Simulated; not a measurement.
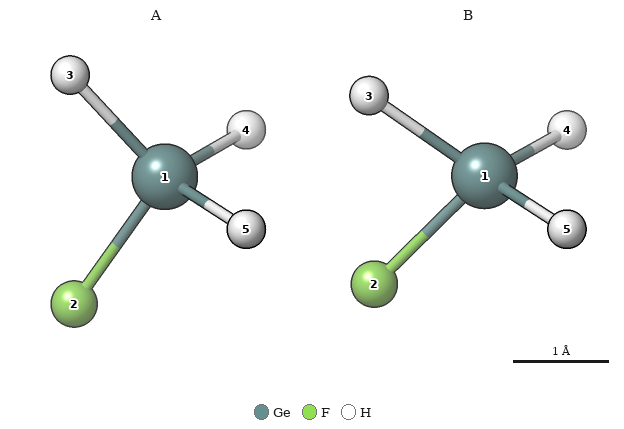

Two geometries of GeH₃F, drawn at one scale. One is the start of a relaxation, the other its converged end. The picture is a ball-and-stick view, seen from a free direction.

These are results of RKS B3LYP-D4/def2-SVP, not measurements. (no spin polarisation; force threshold 0.03 eV/Å; at most 50 steps)

**Which one is relaxed?**

Structure A is the relaxed one. The run was meant to prepare an end point of a later path (reaction) calculation, from a guessed geometry; whether the relaxed structure still is that end point isn't judged here. The energy falls by 0.412 eV in 4 geometry steps. Largest force component: 2.2 eV/Å at the start, 0.013 eV/Å at the end. The largest move after the best rigid fit is that of H3, 0.27 Å. Largest moves by element: H 0.27 Å, F 0.26 Å, Ge 0.08 Å. Near-neighbour distances that change, for instance: Ge1–F2 1.705 → 1.751 Å, Ge1–H3 1.528 → 1.539 Å, Ge1–H4 1.543 → 1.539 Å. Bond angles that change, for instance: F2–Ge1–H3 84.4° → 106.7°, H3–Ge1–H4 117.7° → 112.1°, F2–Ge1–H4 111.2° → 106.7°.

The B3LYP-D4/def2-SVP relaxation behind this (5 atoms in its input) took 10 s of wall time on one thread of AMD EPYC 7R43 (Zen 3), with a peak memory of 0.13 GiB. The host was shared, so the time is rough. The program was a development build.
